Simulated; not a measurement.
**Geometry relaxation of C₂H₄P (charge −1)**

The run: geometry relaxation of C₂H₄P, charge −1, SMILES C=C[PH-]. Method and program: CCSD/6-311G, RHF.

The geometry comes from this level: GFN2-xTB.

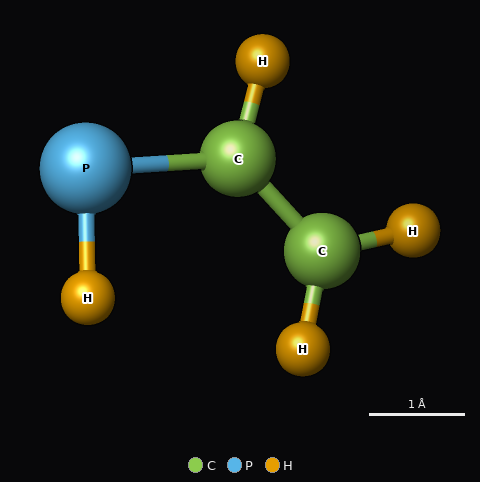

Fig. 1: The starting structure (ball-and-stick view, seen at a tilt).

## Input file
```yaml
basis:
  gaussian:
    orbitals: 6-311G.json
    fitting:
      mean_field: def2-universal-jkfit
    nuclear_model: gaussian
crystal:
  periodic: [false, false, false]
  atoms:
    - {symbol: C, position_ang: [0.004510, 0.374330, -0.866450]}
    - {symbol: C, position_ang: [-0.178170, 0.368090, 0.462820]}
    - {symbol: P, position_ang: [0.064920, -0.929080, 1.623580]}
    - {symbol: H, position_ang: [0.353200, -0.497900, -1.398870]}
    - {symbol: H, position_ang: [-0.191740, 1.259240, -1.460420]}
    - {symbol: H, position_ang: [-0.528720, 1.281210, 0.943700]}
    - {symbol: H, position_ang: [0.476000, -1.855900, 0.695650]}
total_charge: -1
correlation:
  method: ccsd
  frozen_orbitals: {C: 1, H: 0, P: 5}
accuracy: high
relax:
  max_displacement: 0.05
```

Run on 1 thread of Arm Neoverse V2, 128 GiB of memory available, shared host.

Run as:
```bash
dft run run.yaml --threads 1 --pin off --max-ram 2610MiB --events-out events.jsonl --progress --plain --runs-dir runs
```

## What the program printed
```
The last accepted step is kept in runs//last_step.txt (removed where the run ends without a failure and the disk answers)
Functional definition: HF
  name "HF"
  exchange = exact_x
  correlation = 0
350 factors; integrals over basis functions are off by at most 5.8e-1 eV
mean field evaluation 1: about -11392.1919 eV, gradient 1.8e1 eV
mean field evaluation 2: about -11393.3949 eV, gradient 6.6e0 eV
mean field evaluation 4: about -11393.5506 eV, gradient 4.4e-1 eV
mean field evaluation 8: about -11392.1913 eV, gradient 1.8e1 eV
mean field -11393.55272089 eV, -418.7053396653 hartree, gradient 3.0e-8 eV, S^2 0.000000; 0 other end points of the search recorded, 0 dependent functions left out
7 core orbitals not correlated: weight in the atoms' cores, before any rotation towards them, 1.000 or more for the frozen orbitals, at most 0.000 for the correlated occupied ones
reference -11393.55272089 eV, -418.7053396653 hartree; 9, 9 occupied and 43, 43 virtual orbitals, 350 factors
second order -6.96846420 eV of doubles, -0.00000000 eV of singles
cycle   1  -7.40630405 eV  change   -4.4e-1 eV  update   8.3e-2
cycle   2  -7.74262579 eV  change   -3.4e-1 eV  update   3.0e-2
cycle   3  -7.82064891 eV  change   -7.8e-2 eV  update   1.4e-2
cycle   4  -7.82031094 eV  change    3.4e-4 eV  update   4.0e-3
cycle   5  -7.82122985 eV  change   -9.2e-4 eV  update   1.2e-3
cycle   6  -7.82091743 eV  change    3.1e-4 eV  update   3.4e-4
cycle   7  -7.82080640 eV  change    1.1e-4 eV  update   9.7e-5
cycle   8  -7.82083176 eV  change   -2.5e-5 eV  update   3.7e-5
cycle   9  -7.82083270 eV  change   -9.4e-7 eV  update   1.4e-5
cycle  10  -7.82082781 eV  change    4.9e-6 eV  update   6.5e-6
cycle  11  -7.82082928 eV  change   -1.5e-6 eV  update   3.2e-6
cycle  12  -7.82083052 eV  change   -1.2e-6 eV  update   1.1e-6
cycle  13  -7.82083131 eV  change   -7.8e-7 eV  update   3.1e-7
cycle  14  -7.82083116 eV  change    1.4e-7 eV  update   8.6e-8
cycle  15  -7.82083112 eV  change    4.5e-8 eV  update   4.5e-8
cycle  16  -7.82083113 eV  change   -6.4e-9 eV  update   2.7e-8
cycle  17  -7.82083106 eV  change    6.7e-8 eV  update   1.6e-7
cycle  18  -7.82083107 eV  change   -1.6e-8 eV  update   5.4e-8
cycle  19  -7.82083104 eV  change    3.1e-8 eV  update   1.6e-8
cycle  20  -7.82083104 eV  change    6.7e-9 eV  update   4.6e-9
cycle  21  -7.82083103 eV  change    4.3e-9 eV  update   1.4e-9
cycle  22  -7.82083103 eV  change   8.1e-10 eV  update  5.3e-10
the calculation of the forces begins
relax step   1: F+E_penalty+E_count = -11401.37355192 eV  Δ(F+E_penalty+E_count) = +0.000e0 eV  max|allowed force component| = 3.172e0 eV/Å  Δτ_max = 0.0000 Å  (55 SCF iters, accepted)
these checks for a lower state are left out or cut short: starts, cluster_reference, orbital_swaps, neighbouring_geometries, increment
350 factors; integrals over basis functions are off by at most 6.6e-1 eV
mean field evaluation 16: about -11393.6736 eV, gradient 2.4e-5 eV
mean field -11393.67356566 eV, -418.7097806287 hartree, gradient 2.5e-8 eV, S^2 0.000000; 0 other end points of the search recorded, 0 dependent functions left out
[... from here on the field's lines of each further geometry are left out, up to the last ...]
relax step   2: F+E_penalty+E_count = -11401.56959303 eV  Δ(F+E_penalty+E_count) = -1.960e-1 eV  max|allowed force component| = 1.615e0 eV/Å  Δτ_max = 0.0476 Å  (42 SCF iters, accepted)
relax step   3: F+E_penalty+E_count = -11401.65119249 eV  Δ(F+E_penalty+E_count) = -8.160e-2 eV  max|allowed force component| = 3.509e-1 eV/Å  Δτ_max = 0.0479 Å  (42 SCF iters, accepted)
relax step   4: F+E_penalty+E_count = -11401.66199296 eV  Δ(F+E_penalty+E_count) = -1.080e-2 eV  max|allowed force component| = 8.598e-2 eV/Å  Δτ_max = 0.0490 Å  (41 SCF iters, accepted)
relax step   5: F+E_penalty+E_count = -11401.66355687 eV  Δ(F+E_penalty+E_count) = -1.564e-3 eV  max|allowed force component| = 4.243e-2 eV/Å  Δτ_max = 0.0242 Å  (35 SCF iters, accepted)
relax step   6: F+E_penalty+E_count = -11401.66357681 eV  Δ(F+E_penalty+E_count) = -1.994e-5 eV  max|allowed force component| = 5.529e-2 eV/Å  Δτ_max = 0.0190 Å  (34 SCF iters, accepted)
relax step   7: F+E_penalty+E_count = -11401.66401038 eV  Δ(F+E_penalty+E_count) = -4.336e-4 eV  max|allowed force component| = 1.323e-2 eV/Å  Δτ_max = 0.0064 Å  (34 SCF iters, accepted)
7 core orbitals not correlated: weight in the atoms' cores, before any rotation towards them, 1.000 or more for the frozen orbitals, at most 0.000 for the correlated occupied ones
reference -11393.69480621 eV, -418.7105612044 hartree; 9, 9 occupied and 43, 43 virtual orbitals, 350 factors
second order -7.07337533 eV of doubles, -0.00000000 eV of singles
cycle   1  -7.51584859 eV  change   -4.4e-1 eV  update   8.8e-2
cycle   2  -7.87735752 eV  change   -3.6e-1 eV  update   3.3e-2
cycle   3  -7.96787434 eV  change   -9.1e-2 eV  update   1.6e-2
cycle   4  -7.96830263 eV  change   -4.3e-4 eV  update   4.5e-3
cycle   5  -7.96977146 eV  change   -1.5e-3 eV  update   1.6e-3
cycle   6  -7.96936852 eV  change    4.0e-4 eV  update   3.9e-4
cycle   7  -7.96921339 eV  change    1.6e-4 eV  update   1.3e-4
cycle   8  -7.96923844 eV  change   -2.5e-5 eV  update   5.3e-5
cycle   9  -7.96923243 eV  change    6.0e-6 eV  update   2.2e-5
cycle  10  -7.96922115 eV  change    1.1e-5 eV  update   1.2e-5
cycle  11  -7.96922365 eV  change   -2.5e-6 eV  update   4.6e-6
cycle  12  -7.96922331 eV  change    3.4e-7 eV  update   1.5e-6
cycle  13  -7.96922398 eV  change   -6.7e-7 eV  update   3.0e-7
cycle  14  -7.96922383 eV  change    1.5e-7 eV  update   1.1e-7
cycle  15  -7.96922380 eV  change    3.2e-8 eV  update   4.8e-8
cycle  16  -7.96922382 eV  change   -2.3e-8 eV  update   3.0e-8
cycle  17  -7.96922385 eV  change   -2.9e-8 eV  update   1.1e-7
cycle  18  -7.96922387 eV  change   -2.6e-8 eV  update   3.4e-8
cycle  19  -7.96922386 eV  change    1.1e-8 eV  update   1.1e-8
cycle  20  -7.96922386 eV  change    3.3e-9 eV  update   4.3e-9
cycle  21  -7.96922386 eV  change    2.5e-9 eV  update   1.8e-9
cycle  22  -7.96922386 eV  change  -1.6e-12 eV  update  4.6e-10
the calculation of the forces begins
relax step   8: F+E_penalty+E_count = -11401.66403007 eV  Δ(F+E_penalty+E_count) = -1.969e-5 eV  max|allowed force component| = 8.495e-3 eV/Å  Δτ_max = 0.0015 Å  (33 SCF iters, accepted)
350 factors; integrals over basis functions are off by at most 7.5e-1 eV
mean field -11393.69480621 eV, -418.7105612044 hartree, gradient 1.3e-8 eV, S^2 0.000000; 1 other end points of the search recorded, 0 dependent functions left out
7 core orbitals not correlated: weight in the atoms' cores, before any rotation towards them, 1.000 or more for the frozen orbitals, at most 0.000 for the correlated occupied ones
reference -11393.69480621 eV, -418.7105612044 hartree; 9, 9 occupied and 43, 43 virtual orbitals, 350 factors
second order -7.07337533 eV of doubles, -0.00000000 eV of singles
cycle   1  -7.51584859 eV  change   -4.4e-1 eV  update   8.8e-2
cycle   2  -7.87735752 eV  change   -3.6e-1 eV  update   3.3e-2
cycle   3  -7.96787434 eV  change   -9.1e-2 eV  update   1.6e-2
cycle   4  -7.96830263 eV  change   -4.3e-4 eV  update   4.5e-3
cycle   5  -7.96977146 eV  change   -1.5e-3 eV  update   1.6e-3
cycle   6  -7.96936852 eV  change    4.0e-4 eV  update   3.9e-4
cycle   7  -7.96921340 eV  change    1.6e-4 eV  update   1.3e-4
cycle   8  -7.96923849 eV  change   -2.5e-5 eV  update   5.3e-5
cycle   9  -7.96923238 eV  change    6.1e-6 eV  update   2.2e-5
cycle  10  -7.96922117 eV  change    1.1e-5 eV  update   1.2e-5
cycle  11  -7.96922362 eV  change   -2.4e-6 eV  update   4.6e-6
cycle  12  -7.96922321 eV  change    4.1e-7 eV  update   1.5e-6
cycle  13  -7.96922394 eV  change   -7.3e-7 eV  update   3.1e-7
cycle  14  -7.96922389 eV  change    4.6e-8 eV  update   1.2e-7
cycle  15  -7.96922383 eV  change    6.1e-8 eV  update   5.0e-8
cycle  16  -7.96922385 eV  change   -1.6e-8 eV  update   2.7e-8
cycle  17  -7.96922385 eV  change   -4.6e-9 eV  update   1.1e-7
cycle  18  -7.96922388 eV  change   -2.5e-8 eV  update   3.5e-8
cycle  19  -7.96922386 eV  change    1.3e-8 eV  update   1.1e-8
cycle  20  -7.96922386 eV  change    1.9e-9 eV  update   3.5e-9
cycle  21  -7.96922386 eV  change    1.8e-9 eV  update   1.0e-9
cycle  22  -7.96922386 eV  change   6.4e-10 eV  update  3.2e-10
```

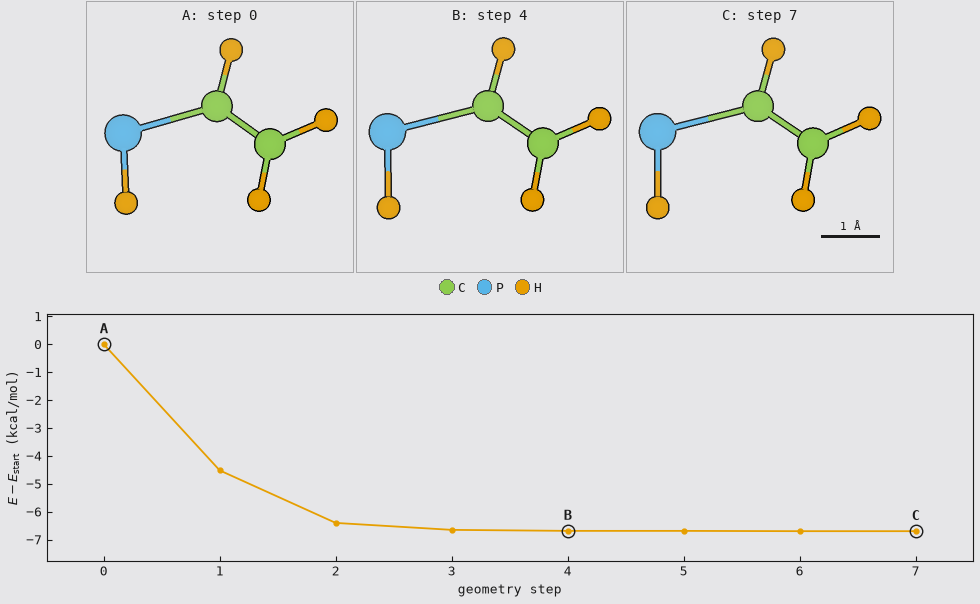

Fig. 2: Frames of the relaxation (ball-and-stick view, seen at a tilt) above the curves, on which the letters mark them (the first geometry is step 0 here and step 1 in the log).

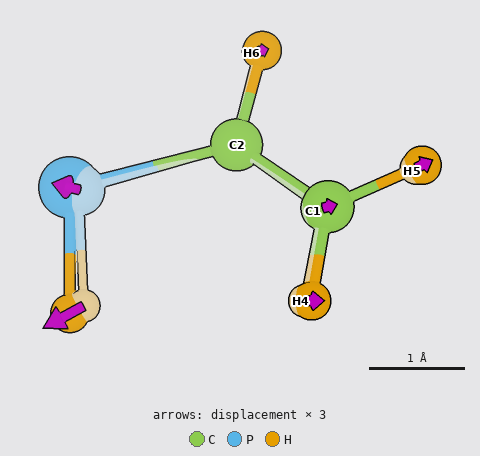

Fig. 3: Start (faint) and end (solid) with the displacements as pink arrows, magnified 3 times (ball-and-stick view, seen at a tilt). The two geometries are laid on each other by the best rigid fit. H7 moves most after the best rigid fit: 0.17 Å. By element the largest moves are H 0.17 Å, P 0.11 Å, C 0.06 Å. Among the contacts that change: C2–P3 1.758 → 1.877 Å, P3–H7 1.374 → 1.485 Å, C1–C2 1.342 → 1.363 Å, C1–H4 1.080 → 1.093 Å. Among the angles that change: C1–C2–P3 129.7° → 133.0°, C1–C2–H6 118.5° → 116.3°. Over 7 geometry steps the energy falls by 6.70 kcal/mol. The largest force component goes from 3.2 to 0.0085 eV/Å. (Atoms are counted from 1 in the order of the input.)

```
the calculation of the forces begins
Total energy: -11401.66403007 eV, -419.0034247795 hartree
Atom 0 at    -0.003758     0.416777    -0.905159 Å, force    -0.001086     0.005653    -0.001319 eV/Å
Atom 1 at    -0.180013     0.379953     0.446107 Å, force    -0.002562     0.008495     0.001005 eV/Å
Atom 2 at     0.059976    -0.966570     1.731726 Å, force    -0.000398    -0.000671     0.000291 eV/Å
Atom 3 at     0.345165    -0.456372    -1.463267 Å, force     0.000115    -0.000452    -0.000563 eV/Å
Atom 4 at    -0.201779     1.318891    -1.495520 Å, force     0.000776    -0.005709     0.003480 eV/Å
Atom 5 at    -0.534280     1.309838     0.916527 Å, force     0.002983    -0.007486    -0.003084 eV/Å
Atom 6 at     0.514689    -2.002527     0.769594 Å, force     0.000172     0.000168     0.000190 eV/Å
Dipole moment:    -0.040774     0.402315    -0.606432 e Å
```

## Trajectory as extended XYZ (Å, eV, eV/Å), 8 frames, from step=1 to step=8
```
7
Properties=species:S:1:pos:R:3:forces:R:3 step=1 energy=-11401.37355
C     0.0045    0.3743   -0.8665   -0.0523   0.5915  -0.9499
C    -0.1782    0.3681    0.4628   -0.2830   1.0313  -0.2486
P     0.0649   -0.9291    1.6236   -0.3222  -0.3492   3.1724
H     0.3532   -0.4979   -1.3989    0.1421  -0.3613  -0.2422
H    -0.1917    1.2592   -1.4604   -0.0439   0.2977  -0.3310
H    -0.5287    1.2812    0.9437   -0.0999   0.3358  -0.0634
H     0.4760   -1.8559    0.6956    0.6592  -1.5459  -1.3373
7
Properties=species:S:1:pos:R:3:forces:R:3 step=2 energy=-11401.56959
C     0.0021    0.3884   -0.8796   -0.0481   0.2464  -0.2029
C    -0.1801    0.3741    0.4664   -0.1222   0.6265  -0.5321
P     0.0631   -0.9434    1.6689   -0.1193  -0.3237   1.6146
H     0.3530   -0.4934   -1.4130    0.0454  -0.1082  -0.1057
H    -0.1938    1.2763   -1.4798   -0.0221   0.1504  -0.1598
H    -0.5332    1.2968    0.9373   -0.0541   0.1874  -0.0367
H     0.4889   -1.8987    0.6998    0.3203  -0.7788  -0.5775
7
Properties=species:S:1:pos:R:3:forces:R:3 step=3 energy=-11401.65119
C    -0.0009    0.4025   -0.8896   -0.0036  -0.0107   0.0402
C    -0.1829    0.3827    0.4617   -0.0335   0.2339  -0.2451
P     0.0628   -0.9616    1.7115   -0.0060  -0.1397   0.3509
H     0.3514   -0.4858   -1.4223   -0.0117   0.0470  -0.0427
H    -0.1961    1.2922   -1.4943   -0.0061   0.0520  -0.0550
H    -0.5367    1.3139    0.9257   -0.0155   0.0410  -0.0045
H     0.5025   -1.9440    0.7073    0.0764  -0.2235  -0.0438
7
Properties=species:S:1:pos:R:3:forces:R:3 step=4 energy=-11401.66199
C    -0.0031    0.4125   -0.8964    0.0059  -0.0230   0.0250
C    -0.1823    0.3886    0.4549   -0.0016   0.0022  -0.0851
P     0.0638   -0.9697    1.7218   -0.0119   0.0022   0.0860
H     0.3475   -0.4728   -1.4350   -0.0056   0.0374  -0.0330
H    -0.1980    1.3048   -1.5002   -0.0057   0.0246  -0.0173
H    -0.5391    1.3198    0.9196    0.0082  -0.0119   0.0189
H     0.5113   -1.9832    0.7353    0.0107  -0.0315   0.0056
7
Properties=species:S:1:pos:R:3:forces:R:3 step=5 energy=-11401.66356
C    -0.0048    0.4160   -0.9028    0.0007  -0.0233   0.0277
C    -0.1848    0.3828    0.4484    0.0424  -0.0104   0.0046
P     0.0615   -0.9697    1.7312   -0.0097   0.0299  -0.0412
H     0.3479   -0.4616   -1.4518   -0.0111   0.0102  -0.0186
H    -0.2006    1.3136   -1.5000   -0.0004   0.0065   0.0074
H    -0.5331    1.3144    0.9189   -0.0205  -0.0067   0.0003
H     0.5138   -1.9954    0.7561   -0.0015  -0.0062   0.0197
7
Properties=species:S:1:pos:R:3:forces:R:3 step=6 energy=-11401.66358
C    -0.0014    0.4192   -0.9058   -0.0013  -0.0095   0.0035
C    -0.1743    0.3824    0.4459   -0.0553  -0.0407   0.0180
P     0.0617   -0.9673    1.7334    0.0012   0.0276  -0.0327
H     0.3414   -0.4561   -1.4645    0.0206   0.0048   0.0007
H    -0.2009    1.3200   -1.4977   -0.0054  -0.0031   0.0110
H    -0.5401    1.3074    0.9166    0.0383   0.0140  -0.0004
H     0.5136   -2.0057    0.7721    0.0018   0.0069  -0.0001
7
Properties=species:S:1:pos:R:3:forces:R:3 step=7 energy=-11401.66401
C    -0.0040    0.4175   -0.9053    0.0032  -0.0026  -0.0026
C    -0.1801    0.3809    0.4459    0.0027  -0.0127   0.0063
P     0.0603   -0.9671    1.7311   -0.0047   0.0132   0.0048
H     0.3456   -0.4560   -1.4624   -0.0014   0.0002  -0.0021
H    -0.2021    1.3186   -1.4968   -0.0010   0.0019   0.0039
H    -0.5343    1.3101    0.9173   -0.0001  -0.0009  -0.0022
H     0.5145   -2.0039    0.7702    0.0012   0.0009  -0.0082
7
Properties=species:S:1:pos:R:3:forces:R:3 step=8 energy=-11401.66403
C    -0.0038    0.4168   -0.9052   -0.0011   0.0057  -0.0013
C    -0.1800    0.3800    0.4461   -0.0026   0.0085   0.0010
P     0.0600   -0.9666    1.7317   -0.0004  -0.0007   0.0003
H     0.3452   -0.4564   -1.4633    0.0001  -0.0005  -0.0006
H    -0.2018    1.3189   -1.4955    0.0008  -0.0057   0.0035
H    -0.5343    1.3098    0.9165    0.0030  -0.0075  -0.0031
H     0.5147   -2.0025    0.7696    0.0002   0.0002   0.0002
```

## Summary

```csv
quantity,value
outcome,converged
total energy,−419.003425 hartree
SCF energy,−418.710561 hartree
MP2 energy,−418.970503 hartree
CCSD energy,−419.003425 hartree
correlation energy,−0.292864 hartree
basis functions,59
largest force,0.009 eV/Å
T1 diagnostic,0.015
SCF solution under orbital rotations,stable
wall time,32 s
peak memory,0.15 GiB
```
